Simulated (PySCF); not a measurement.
## NMR shielding calculation, with input and output: C4H11NSi2

The run: NMR shielding calculation of C4H11NSi2. Method and program: GIAO PBE0/pcSseg-1 NMR shielding, non-relativistic, gas phase (PySCF 2.14.0).

The geometry comes from this level: GFN2-xTB. It belongs to a series of runs on one base structure; here: PBE0/pcSseg-1; aux def2-qzvpp-jkfit; damp 0.2. Figures and captions count atoms from 1; the log counts them from 0 in places.

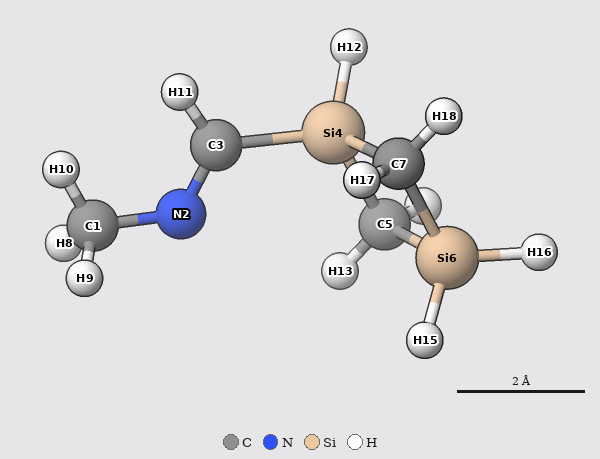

Figure 1. The structure (ball-and-stick view, seen at a tilt; atoms are numbered from 1 in the order of the input).

**Input file**
```
{"job": {"kind": "nmr", "xc": "PBE0", "basis": "pcSseg-1", "pop": false, "scf": {"aux": "def2-qzvpp-jkfit", "damp": 0.2}}, "charge": 0, "multiplicity": 1}
C      2.985285    -1.254269    -0.601655
N      1.606137    -0.945433    -0.395948
C      1.246003    -0.191541     0.543681
Si    -0.580484     0.228791     0.768816
C     -1.756580    -0.784255    -0.350470
Si    -2.249891     0.770717    -1.358280
C     -1.112770     1.800643    -0.201866
H      3.101626    -2.338456    -0.564312
H      3.262221    -0.928366    -1.605601
H      3.657368    -0.787044     0.133503
H      1.988879     0.247984     1.233562
H     -0.874898     0.251342     2.210477
H     -1.255214    -1.555935    -0.926460
H     -2.578703    -1.263493     0.173520
H     -1.837345     0.760063    -2.762726
H     -3.668580     1.130904    -1.265978
H     -0.305441     2.325546    -0.705641
H     -1.636373     2.539120     0.398961
```

The first line tells a small driver script what to run in PySCF; the rest is the geometry in Å.

Run as:
```bash
OMP_NUM_THREADS=1 python <driver script> task.json out
```

**Log**
```
final grid: 138768 points
cycle   1  E = -792.1369402267  dE =  5.789e-01  |g| = 5.280e-01  |ddm| = 3.793e+00
cycle   2  E = -792.0827036060  dE =  5.424e-02  |g| = 6.881e-01  |ddm| = 1.181e+00
cycle   3  E = -792.2071165621  dE = -1.244e-01  |g| = 1.083e-01  |ddm| = 7.490e-01
cycle   4  E = -792.2091679492  dE = -2.051e-03  |g| = 5.055e-02  |ddm| = 9.717e-02
cycle   5  E = -792.2097212190  dE = -5.533e-04  |g| = 1.114e-02  |ddm| = 4.640e-02
cycle   6  E = -792.2097524664  dE = -3.125e-05  |g| = 2.546e-03  |ddm| = 1.364e-02
cycle   7  E = -792.2097541351  dE = -1.669e-06  |g| = 4.514e-04  |ddm| = 3.174e-03
cycle   8  E = -792.2097541875  dE = -5.244e-08  |g| = 1.391e-04  |ddm| = 6.630e-04
cycle   9  E = -792.2097541921  dE = -4.580e-09  |g| = 4.056e-05  |ddm| = 1.779e-04
cycle  10  E = -792.2097541925  dE = -3.909e-10  |g| = 1.171e-05  |ddm| = 4.733e-05
converged SCF energy = -792.2097541925

GIAO shielding tensors (ppm)
atom      isotropic    diamagn.    paramagn.     s11        s22        s33       span
  0 C      128.980     246.645    -117.664     97.450    112.376    177.116     79.666
  1 N     -178.661     329.233    -507.894   -622.506   -189.022    275.545    898.050
  2 C        8.018     260.654    -252.636    -78.410     -8.550    111.014    189.424
  3 Si     367.037     882.015    -514.978    331.532    363.034    406.544     75.012
  4 C      191.486     258.326     -66.840    169.277    199.225    205.955     36.678
  5 Si     385.014     880.414    -495.400    356.819    367.773    430.450     73.631
  6 C      188.434     258.251     -69.817    167.534    194.818    202.950     35.416
  7 H       27.354      27.908      -0.554     24.735     26.550     30.777      6.042
  8 H       27.399      28.696      -1.297     24.843     26.697     30.655      5.812
  9 H       28.649      28.742      -0.093     26.700     27.300     31.947      5.248
 10 H       22.802      32.530      -9.728     21.064     23.060     24.283      3.220
 11 H       26.389      30.133      -3.744     23.747     24.039     31.380      7.633
 12 H       30.557      32.985      -2.428     26.022     27.822     37.828     11.806
 13 H       31.245      30.710       0.535     27.342     27.671     38.720     11.378
 14 H       26.900      29.438      -2.538     24.085     24.595     32.021      7.936
 15 H       26.841      28.982      -2.141     23.818     24.695     32.010      8.192
 16 H       31.236      32.773      -1.537     27.530     28.140     38.039     10.508
 17 H       30.992      30.570       0.422     26.995     27.786     38.195     11.201
```

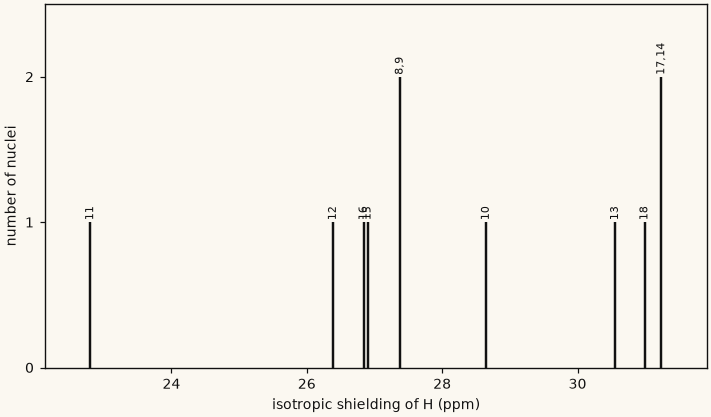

Figure 2. Isotropic shieldings of the hydrogen nuclei in this fixed geometry, labelled by atom number; shielding grows to the right, so chemical shift grows to the left. The least shielded is H11 (22.8 ppm), the most shielded H14 (31.2 ppm).

**Summary**

| quantity | value |
| --- | --- |
| outcome | converged |
| total energy | −792.209754 hartree |
| HOMO | −6.91 eV |
| LUMO | −0.78 eV |
| dipole moment | 1.41 D |
| isotropic shielding, C | 8.0 to 191.5 ppm |
| isotropic shielding, N | −178.7 ppm |
| isotropic shielding, Si | 367.0 to 385.0 ppm |
| isotropic shielding, H | 22.8 to 31.2 ppm |
| hardware | 1 CPU thread, shared host |
| wall time | 70 s |
| peak memory | 0.76 GiB |

**Remarks**

Settings chosen away from the usual ones: PBE0/pcSseg-1; aux def2-qzvpp-jkfit; damp 0.2.
